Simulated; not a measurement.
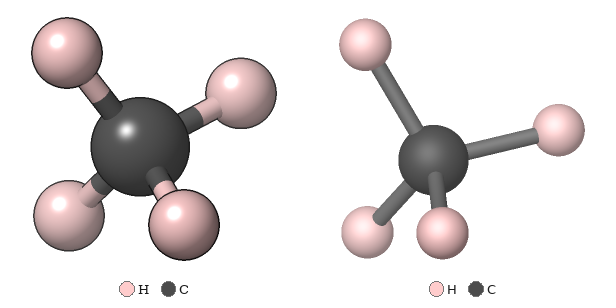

Two views of one molecule.

Computed geometry: PBE0-D4/def2-TZVP optimisation.

Description:

Formula CH4. The point group is Td. Coordination: 1 C tetrahedral.

Run time: the PBE0-D4/def2-TZVP relaxation behind this (5 atoms in its input) took 1.1 s of wall time on 2 threads (processor not recorded). The program was a development build.
